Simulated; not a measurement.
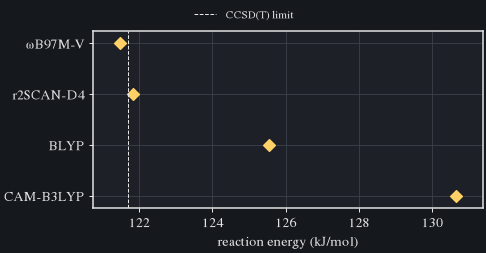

Electronic reaction energy of GeSiH₆O₂ (O[SiH2][O][GeH3]) + CH₆Ge ([CH3][GeH3]) → CH₈GeOSi (O[SiH2][CH2][GeH3]) + GeH₄O ([OH][GeH3]) (SMILES in brackets) at several levels (functionals in def2-TZVPP unless a basis is named), isolated molecules at PBE0-D4 triple-zeta geometries, minima by their frequencies, no zero-point or thermal terms. The line is frozen-core CCSD(T) at the basis limit (MP2 extrapolated from triple and quadruple zeta, plus CCSD(T) less MP2 in a smaller set). No dispersion term is added to BLYP and CAM-B3LYP.

Question: Which level comes closest to the line (CCSD(T) limit), and which misses most?

Answer: Closest r2SCAN-D4 (121.8 kJ/mol), against 121.7 kJ/mol; farthest CAM-B3LYP (130.7 kJ/mol).

Question: What range do the values span, the line included?

Answer: From 121.5 kJ/mol (ωB97M-V) to 130.7 kJ/mol (CAM-B3LYP).

Known limits of this run: no scalar relativity up to krypton; outer-core shells are correlated without core-valence functions, which makes the correlated values less sure; one conformer of each flexible molecule.
